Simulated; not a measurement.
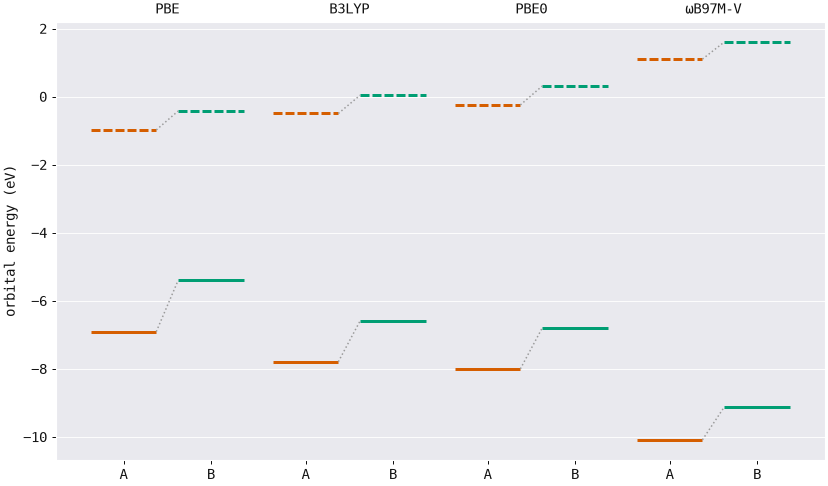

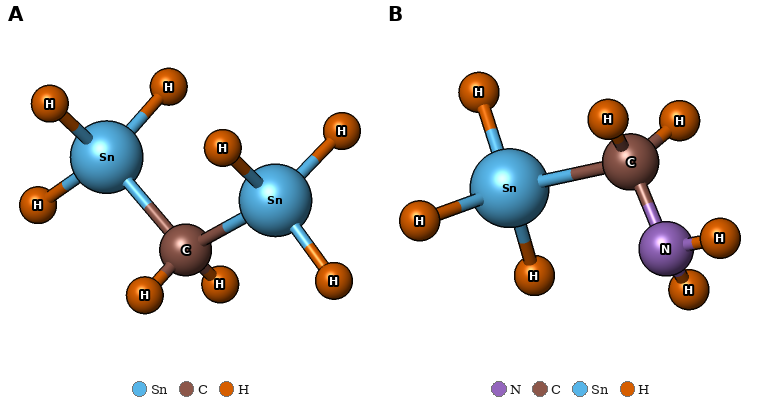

One change: A, CH₈Sn₂ (SMILES [SnH3][CH2][SnH3]), becomes B, CH₇NSn (SMILES N[CH2][SnH3]). SnH₃ on C is replaced by NH₂. HOMO (solid) and LUMO (dashed) computed in def2-TZVPP at PBE0-D4/def2-TZVP geometries, both minima by their frequencies, gas phase. Empty levels above zero depend strongly on the basis.

Q: What does the change do to HOMO and LUMO?

A: PBE: the HOMO rises by 1.51 eV, the LUMO rises by 0.56 eV, and the separation goes from 5.93 to 4.98 eV. B3LYP: the HOMO rises by 1.21 eV, the LUMO rises by 0.54 eV, and the separation goes from 7.30 to 6.63 eV. PBE0: the HOMO rises by 1.20 eV, the LUMO rises by 0.56 eV, and the separation goes from 7.76 to 7.11 eV. ωB97M-V: the HOMO rises by 0.97 eV, the LUMO rises by 0.50 eV, and the separation goes from 11.19 to 10.73 eV.

Q: Do the functionals agree on the effect?

A: They agree on the direction for both levels; the HOMO shift lies between 0.97 and 1.51 eV and the LUMO shift between 0.50 and 0.56 eV, while the separations themselves differ by up to 5.7 eV between functionals.

Note: core potentials past krypton; spin-orbit coupling is left out, and with Sn it can shift these values.
